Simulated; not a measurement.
Al2O3: single-point calculation

The run: single-point calculation of Al2O3 (disordered cell, 20 atoms in the cell). Method and program: DFT PBE, scalar-relativistic, plane waves, PAW, no spin polarisation.

It belongs to a series of runs on one base structure; here: last frame at 2590 K on a finer mesh. Figures and captions count atoms from 1; the log counts them from 0 in places.

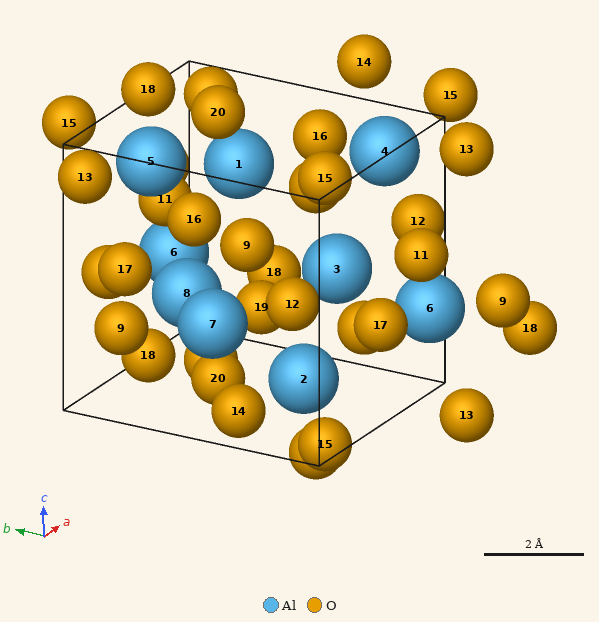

**Figure 1.** The structure (spheres-only view of the cell of the calculation, seen at an oblique angle; bonded neighbours outside the cell are drawn too; atoms are numbered from 1 in the order of the input). An atom can appear more than once, as a periodic image.

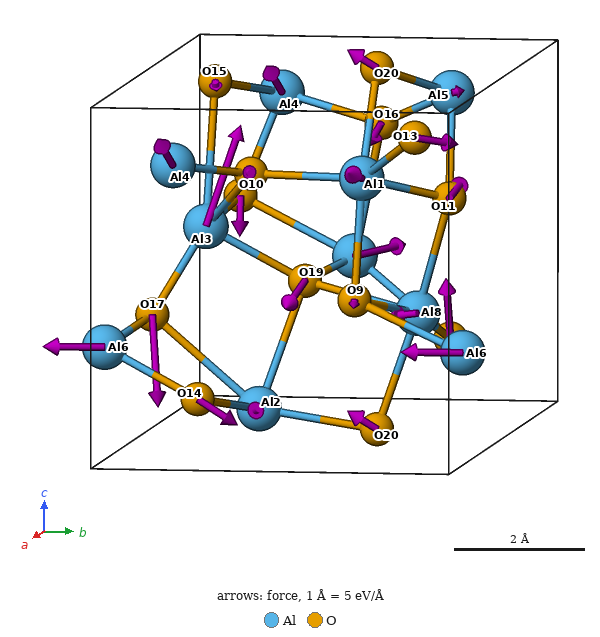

**Figure 2.** Forces on the atoms as pink arrows (ball-and-stick view of the cell of the calculation, seen slightly off an axis; atoms are numbered from 1 in the order of the input). The largest act on Al3 (8.33 eV/Å); O17 (7.43 eV/Å); Al7 (6.26 eV/Å); O19 (5.61 eV/Å), among others. The geometry is not a stationary point of this energy.

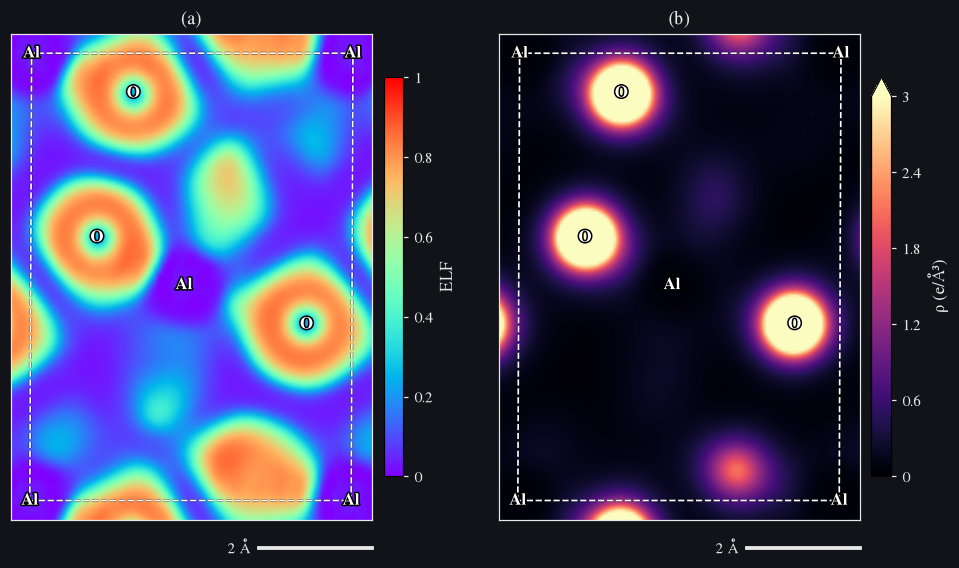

**Figure 3.** (a) ELF; (b) valence electron density on the (011) plane of the calculation cell. Al–O (1.78 Å): the density is about 0.76 e/Å³ at the midpoint; the ELF is about 0.85 at the midpoint. Away from the nuclei the density in this plane falls to 0.04 e/Å³ at its lowest. Core electrons are frozen (PAW), so the fields are smoothed inside the atomic spheres.

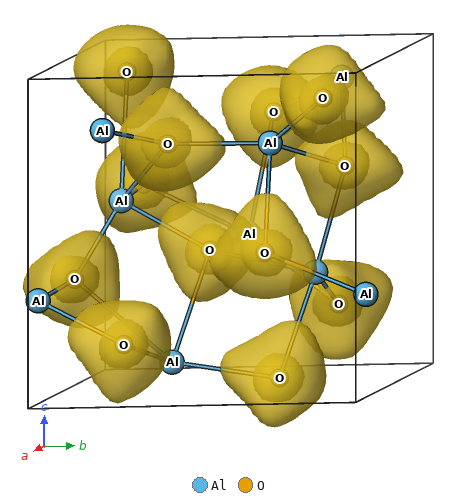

**Figure 4.** Isosurface of the ELF at 0.75 (yellow), seen slightly off an axis. Only the valence region is drawn (cores and ρ < 0.01 e/Å³ removed). Sticks mark near contacts. The outline is the calculation cell. Profiles from the grid: Al–O (1.60 Å): the ELF is about 0.85 at the midpoint. Al–O (1.70 Å): the ELF is about 0.85 at the midpoint.

The input and output of the run follow.

**Input file**
```yaml
crystal:
  lattice:
    - [5.710452, 0.013729, -0.002166]
    - [0.013729, 5.809004, 0.139075]
    - [-0.002166, 0.139075, 5.707601]
  atoms:
    - { symbol: Al, position: [0.7411308111, 0.6779095335, 0.7623614003] }
    - { symbol: Al, position: [0.5601643298, 0.336169424, 0.0827936418] }
    - { symbol: Al, position: [0.4616456112, 0.1574435266, 0.5646635334] }
    - { symbol: Al, position: [0.9649285529, 0.2186416934, 0.8362014717] }
    - { symbol: Al, position: [0.253387818, 0.7808941429, 0.902035549] }
    - { symbol: Al, position: [0.8895593724, 0.0049822518, 0.3147000651] }
    - { symbol: Al, position: [0.0877991314, 0.4596945728, 0.4116882555] }
    - { symbol: Al, position: [0.487602495, 0.7565790391, 0.3390159354] }
    - { symbol: O, position: [0.8045556988, 0.6768891338, 0.4376161508] }
    - { symbol: O, position: [0.6932102191, 0.3539148259, 0.7607760315] }
    - { symbol: O, position: [0.5131942154, 0.853073041, 0.6634028064] }
    - { symbol: O, position: [0.0498754602, 0.1286989724, 0.5660685057] }
    - { symbol: O, position: [0.9433543665, 0.8873184273, 0.9192105913] }
    - { symbol: O, position: [0.909652617, 0.2708897444, 0.1790062727] }
    - { symbol: O, position: [0.3465095714, 0.14805471, 0.9425996078] }
    - { symbol: O, position: [0.0983928769, 0.5369021351, 0.7835534422] }
    - { symbol: O, position: [0.5760877351, 0.0426016955, 0.3415928339] }
    - { symbol: O, position: [0.1720205341, 0.7523849398, 0.204836713] }
    - { symbol: O, position: [0.3648280059, 0.404731063, 0.3980800847] }
    - { symbol: O, position: [0.534241968, 0.6575165305, 0.0256095613] }
basis:
  ecutwfc: 420
kpoints:
  mp_grid: { grid: [4, 3, 4] }
hamiltonian:
  xc: pbe
scf:
  occupations: { method: fermi_dirac, width: 0.2232 }
output:
  forces: true
  stress: true
  eigenvalues: true
  populations: true
  write_density: true
  write_potential: true
  elf: true
  volumetric_format: npy
```

Launched with:
```bash
dft run input.yaml --threads 2 --pin off --max-ram 5120MiB --backend cpu --events-out ev --progress --plain --runs-dir out
```

**Log**
```
band count auto-derived: 71 (N_el = 96.0; filled up to band 48; 68 by the electrons, moments and atoms)
Engine: dft, x86_64-unknown-linux-gnu
Pseudopotentials: kind: paw
Pseudopotential: Al, paw, valence charge 3, recommended cutoff 420 eV (normal), Al.paw
Pseudopotential: O, paw, valence charge 6, recommended cutoff 420 eV (normal), O.paw
Functional definition: PBE
  parameter kappa = 0.804
  parameter beta = 0.06672455060314922
  exchange = pbe_x(kappa = kappa, mu = beta*pi^2/3)
  correlation = pbe_c(beta = beta)
Crystal: 20 atoms, lattice volume = 189.221 Å³
Basis set: ecut = 420 eV, 3721 PW (Γ), exchange–correlation on 80×80×80 points (8 copies of the dense FFT grid, shifted against one another)
Bands: 71, of which v1, the nominal top of the filled ones, is band 48 counted from 1 (47 counted from 0)
Symmetry: 1 space group operations
Space group: P1 (ITA 1), of the structure as read, at distance tolerance 5.7e-5 Å
k-points: 26 of 48 (time reversal used)
Non-local potential: Al, projectors of the file, l = 0: 2, l = 1: 2, l = 2: 1
Non-local potential: O, projectors of the file, l = 0: 2, l = 1: 2, l = 2: 1
PAW form: soft (Blöchl's): semilocal exchange-correlation on the pseudo side does not see the compensation charge
PAW one-centre angular grid: Al, 110 points (default); XC on 64 Gauss nodes
PAW one-centre angular grid: O, 110 points (default); XC on 64 Gauss nodes
Initial density: superposition of atomic densities (neutral atoms: chi_scale 0, normalization atom), corrected by the library's trained network
Initial wavefunctions: pseudopotential atomic-orbital guess
Functional: x = pbe(κ = 0.804, μ = 0.2195149727645171), c = pbe(β = 0.06672455060314922)
SCF iter   1: F=—  HF=-11130.333767 eV  |F-HF|=—  |Δ(HF+E_count)|=         —  Δρ=3.22e-3  dr2=1.71e-2  ethr=1.77e-3  ⟨swp⟩=7.7  Hψ=9084  notcnv=0  defer=4
preconditioner: auto → Resta (q_TF=auto, 2.437 Å⁻¹)  ε∞=3.7  [insulator: Δε(μ)=3.163 eV  Ē_g=16.180 eV  σ=0.223 eV  W_gap=0.99  n_scr=40 (ndim 8)  ℏωp=26.4 eV  f_vac=0.000  D(μ)=0.00/eV (n_scr^D=0)  ε∞_Penn≈3.7]
SCF iter   2: F=—  HF=-11130.334264 eV  |F-HF|=—  |Δ(HF+E_count)|=   4.97e-4  Δρ=1.59e-3  dr2=4.99e-3  ethr=1.79e-5  ⟨swp⟩=2.7  Hψ=3034  notcnv=0  defer=4
SCF iter   3: F=—  HF=-11130.334938 eV  |F-HF|=—  |Δ(HF+E_count)|=   6.74e-4  Δρ=3.34e-4  dr2=3.66e-4  ethr=5.20e-6  ⟨swp⟩=3.0  Hψ=3154  notcnv=0  defer=4
SCF iter   4: F=—  HF=-11130.334881 eV  |F-HF|=—  |Δ(HF+E_count)|=   5.74e-5  Δρ=9.70e-5  dr2=2.09e-5  ethr=3.81e-7  ⟨swp⟩=2.6  Hψ=3010  notcnv=0  defer=4
SCF iter   5: F=—  HF=-11130.334559 eV  |F-HF|=—  |Δ(HF+E_count)|=   3.22e-4  Δρ=2.99e-5  dr2=1.43e-6  ethr=2.17e-8  ⟨swp⟩=2.0  Hψ=2919  notcnv=0  defer=4
SCF iter   6: F=-11130.334559 eV  HF=-11130.334559 eV  |F-HF|=3.72e-9  |Δ(HF+E_count)|=   3.08e-7  Δρ=6.38e-6  dr2=6.90e-8  ethr=1.04e-10  ⟨swp⟩=14.2  Hψ=13419  notcnv=0
SCF 1 converged in 6 iterations: F = -11130.334559 eV  dr2 = 6.90e-8
  greatest PAW one-centre occupation: 0.874 electrons in one spin orbital (limit 2), on the O atom at site 16 (counted from 0), in its partial waves of l = 0
SCF converged after 6 iterations
Free energy (F): -11130.334559 eV
Harris-Foulkes:  -11130.334559 eV  (|F-HF|=3.72e-9)
Internal energy: -11130.333424 eV  (E = F + TS)
E sigma→0 (E₀):  -11130.333992 eV
Entropy (-TS):   -0.001136 eV (-0.057 meV/atom)
Fermi energy:    9.654389 eV
--- Per-component energies (eV) ---
  E_band       = 34.644515
  E_kinetic    = 2354.238150
  E_local      = -4388.589169  (includes V_loc(G=0)·N_el)
  E_nonlocal   = 650.189795
  E_hartree    = 1635.682862
  E_xc         = -1222.281584
  E_vxc        = -1387.384710  (∫ρ·V_xc dr)
  E_paw        = -5642.040640  (= ΣΔE_a)
  E_vpaw       = -465.208964  (= ΣTr[D̂ρ^β])
  E_aug_tail   = 0.030041  (compensation charges beyond the density's cutoff)
  E_ewald      = -4517.562878
  E_smearing   = -0.001136  (= −TS)
  E_closure    = -0.000000  (closes the sum)
  Σ components = -11130.334559   (vs F -11130.334559, Δ=0.00e0)
--- Forces (eV/Å), atoms counted from 1 ---
  atom   1  Al     3.31039244    -0.03836079     1.11610728
  atom   2  Al    -1.42512694    -1.14133723    -0.69502876
  atom   3  Al    -2.37876198     2.28648599     7.64996518
  atom   4  Al     2.93559073    -0.28410858     2.70553894
  atom   5  Al    -0.58142308     0.88864037     0.11880799
  atom   6  Al     2.72414834    -4.21687594     0.43499532
  atom   7  Al    -5.80334349     2.34021840    -0.13172673
  atom   8  Al    -0.91740539    -2.77505352    -0.57503240
  atom   9  O      0.51026093     0.06340932    -0.59802239
  atom  10  O     -1.11255749    -0.66966080    -0.01590876
  atom  11  O     -4.74975604    -0.36944174     0.39607452
  atom  12  O      1.01510542     0.17755872    -3.09284197
  atom  13  O     -2.85331015     2.65599961    -1.02130825
  atom  14  O     -0.77149663     3.00206459    -2.14210253
  atom  15  O     -0.55692887    -0.07794906    -0.94524669
  atom  16  O     -0.40712830    -1.31725736    -2.10924491
  atom  17  O      2.82848896     1.18943813    -6.76372487
  atom  18  O      1.37114620     0.17778597     5.09271935
  atom  19  O      5.50421081     0.10512831    -1.09614300
  atom  20  O      1.35782355    -1.99669734     1.67223419
  max |Σ_I F_I| component: 1.12e-4 eV/Å
--- Stress (GPa, compression-positive) ---
        7.702742      -8.209910      -8.113690
       -8.209922       0.305139     -10.516688
       -8.113674     -10.516689      11.703366
  P = ⅓ Tr σ = 6.5704 GPa (65.704 kbar)
--- Band table (eV; the first three rows and the last of 26) ---
  k-point 0: bands = ["-13.1442", "-11.7672", "-11.4012", "-11.2449", "-10.6316", "-10.5605", "-10.1954", "-10.0668", "-9.6107", "-8.9919", "-8.5278", "-8.3067", "-0.0437", "0.1781", "0.7723", "0.9790", "1.1121", "1.3518", "1.4158", "1.6547", "2.0521", "2.2237", "2.4805", "2.5668", "2.6774", "3.0489", "3.6266", "3.7436", "3.9512", "4.1372", "4.2893", "4.4289", "4.7474", "4.7606", "4.9282", "5.0821", "5.2133", "5.4137", "5.7472", "5.8253", "6.0130", "6.0750", "6.3742", "6.4558", "6.6667", "7.2197", "7.3687", "7.5933", "10.8113", "13.9177", "14.5295", "14.6380", "15.0827", "15.2448", "15.3604", "15.5221", "15.7404", "16.0484", "16.5577", "16.9174", "17.2143", "17.4385", "17.5157", "17.7137", "18.0391", "18.5223", "18.7154", "18.8613", "18.9762", "19.3608", "19.4535"]
  k-point 1: bands = ["-13.0913", "-11.7984", "-11.4821", "-11.1736", "-10.7100", "-10.5695", "-10.2808", "-9.9337", "-9.6196", "-8.9725", "-8.5186", "-8.3039", "-0.1325", "0.1204", "0.7385", "0.9348", "1.0941", "1.2889", "1.5442", "1.8285", "2.0613", "2.2296", "2.5645", "2.8090", "2.9378", "3.2665", "3.4576", "3.7171", "3.8311", "4.0233", "4.2359", "4.3524", "4.5378", "4.7541", "4.9142", "5.0854", "5.2001", "5.4788", "5.6790", "5.8253", "6.0041", "6.1439", "6.2196", "6.4866", "6.6392", "7.1109", "7.3639", "7.5405", "11.4980", "13.7175", "14.4073", "14.5719", "14.8402", "15.0931", "15.3178", "15.6703", "15.7897", "16.2002", "16.4721", "16.7582", "17.0396", "17.3200", "17.4207", "17.6564", "17.9770", "18.2769", "18.4950", "18.8608", "19.0540", "19.2955", "19.4407"]
  k-point 2: bands = ["-13.0314", "-11.8391", "-11.5728", "-11.0504", "-10.7679", "-10.6472", "-10.3099", "-9.8211", "-9.6602", "-8.9498", "-8.5088", "-8.3003", "-0.1819", "0.0068", "0.7832", "0.9379", "0.9969", "1.3437", "1.5648", "1.9816", "2.1253", "2.2675", "2.5303", "3.0373", "3.1610", "3.3090", "3.4218", "3.8858", "3.9264", "4.0739", "4.1399", "4.1948", "4.3731", "4.6317", "4.7981", "5.0025", "5.1878", "5.3193", "5.5908", "5.8258", "5.9895", "6.0945", "6.1776", "6.5109", "6.7492", "7.0385", "7.3952", "7.5198", "12.6060", "12.9416", "14.2629", "14.5758", "14.7027", "15.0665", "15.2398", "15.5733", "15.9716", "16.2248", "16.4702", "16.7026", "16.8997", "17.1159", "17.3316", "17.7177", "17.7705", "18.2559", "18.3541", "18.7176", "18.8875", "19.1466", "19.6181"]
  k-point 25: bands = ["-12.9593", "-11.8482", "-11.6105", "-11.0123", "-10.8512", "-10.5664", "-10.3419", "-9.9615", "-9.6525", "-9.0189", "-8.4835", "-8.1958", "-0.0892", "0.1092", "0.7073", "1.0120", "1.2705", "1.4046", "1.7478", "1.9784", "2.1291", "2.3992", "2.5159", "2.6689", "3.0807", "3.2067", "3.2406", "3.5684", "3.8067", "4.0323", "4.1546", "4.2835", "4.4766", "4.6247", "4.7447", "4.9627", "5.2371", "5.3774", "5.6547", "5.8126", "5.9126", "6.2421", "6.3358", "6.4850", "6.6655", "7.1129", "7.4049", "7.5516", "13.2351", "13.4045", "13.9569", "14.0875", "14.3729", "14.8371", "14.9895", "15.2463", "15.4742", "15.8190", "16.0650", "16.2559", "16.6623", "17.1205", "17.3760", "17.7988", "18.0546", "18.2868", "18.6809", "19.0679", "19.3657", "19.6879", "19.9571"]
--- Löwdin populations: 20 sites ---
  site symbol       q [e]
     0     Al      1.6971
     1     Al      1.7093
     2     Al      1.6442
     3     Al      1.7573
     4     Al      1.7074
     5     Al      1.6796
     6     Al      1.7012
     7     Al      1.7269
     8      O      6.7733
     9      O      6.7955
    10      O      6.8077
    11      O      6.8044
    12      O      6.7800
    13      O      6.7931
    14      O      6.7919
    15      O      6.7886
    16      O      6.8557
    17      O      6.7739
    18      O      6.8307
    19      O      6.7947
  spilling = 0.008204 (of n_electrons = 96.000000)
```

**File populations.tsv**
```
# site	symbol	l	j	q
# orbitals = lowdin
# n_electrons = 96.000000
# spilling = 0.008204
0	Al	0_3S	-	0.486210
0	Al	1_3P	-	1.210909
1	Al	0_3S	-	0.523679
1	Al	1_3P	-	1.185617
2	Al	0_3S	-	0.470560
2	Al	1_3P	-	1.173611
3	Al	0_3S	-	0.496055
3	Al	1_3P	-	1.261227
4	Al	0_3S	-	0.494182
4	Al	1_3P	-	1.213238
5	Al	0_3S	-	0.496215
5	Al	1_3P	-	1.183353
6	Al	0_3S	-	0.503688
6	Al	1_3P	-	1.197488
7	Al	0_3S	-	0.496817
7	Al	1_3P	-	1.230127
8	O	0_2S	-	1.653078
8	O	1_2P	-	5.120240
9	O	0_2S	-	1.637399
9	O	1_2P	-	5.158150
10	O	0_2S	-	1.625783
10	O	1_2P	-	5.181873
11	O	0_2S	-	1.642942
11	O	1_2P	-	5.161493
12	O	0_2S	-	1.666836
12	O	1_2P	-	5.113187
13	O	0_2S	-	1.640110
13	O	1_2P	-	5.152996
14	O	0_2S	-	1.692786
14	O	1_2P	-	5.099069
15	O	0_2S	-	1.665601
15	O	1_2P	-	5.122968
16	O	0_2S	-	1.597929
16	O	1_2P	-	5.257728
17	O	0_2S	-	1.668980
17	O	1_2P	-	5.104947
18	O	0_2S	-	1.615637
18	O	1_2P	-	5.215040
19	O	0_2S	-	1.629732
19	O	1_2P	-	5.164968
```

**Summary**

- outcome: converged
- electrons treated: 96
- free energy: −11130.3346 eV
- Fermi energy: 9.654 eV
- gap on the k-point mesh: 3.17 eV
- pressure: 6.57 GPa
- largest force (length of the vector): 8.331 eV/Å
- hardware: 2 threads of AMD EPYC (Zen 3), 189 GiB of memory available, shared host
- wall time: 71 s (CPU time 1.7 min)
- peak memory: 0.59 GiB
